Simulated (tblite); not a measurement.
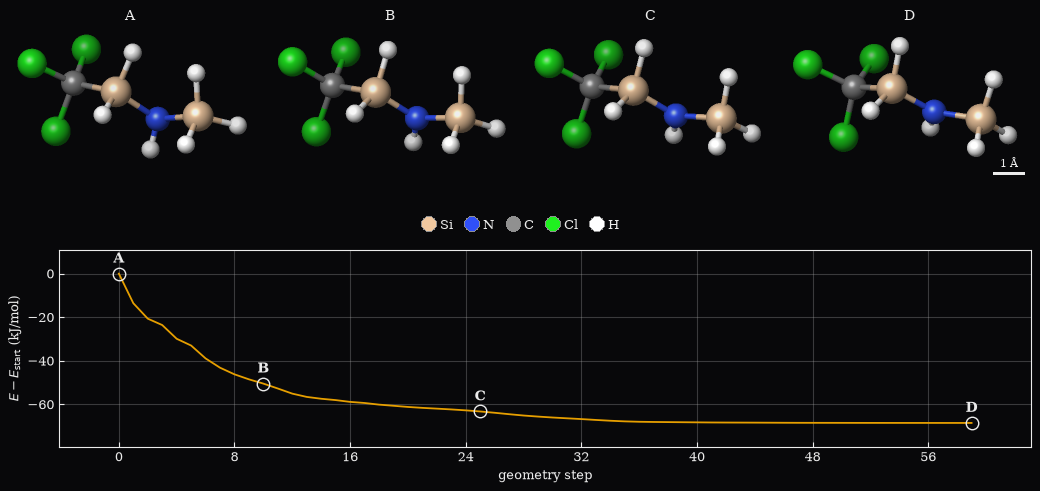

Frames of a relaxation of CH₆Cl₃NSi₂, marked on the history of the run. A ball-and-stick model, seen from a free direction.

Method: GFN2-xTB geometry optimisation, gas phase in tblite 0.8.0. 

Describe the path.

The largest move after the best rigid fit is that of an H atom, 0.77 Å. By element the largest moves are H 0.77 Å, N 0.50 Å, Cl 0.44 Å, Si 0.35 Å, C 0.14 Å. Some distances before and after: N–Si 1.798 → 1.711 Å, C–Si 1.865 → 1.937 Å, N–Si 1.814 → 1.747 Å, H–N 1.041 → 1.008 Å. Bond angles that change, for instance: Si–N–Si 104.2° → 127.4°, N–Si–H 107.9° → 115.5°, N–Si–C 112.1° → 104.5°. The energy falls by 68.5 kJ/mol in 59 geometry steps. The run took 1 s on 1 thread of Arm Neoverse N1 (shared host). From step 0 to 10: an H atom moves most (0.32 Å), energy −50.5 kJ/mol. From step 10 to 25: an H atom moves most (0.25 Å), energy −12.8 kJ/mol. From step 25 to 59: a Cl atom moves most (0.30 Å), energy −5.27 kJ/mol.
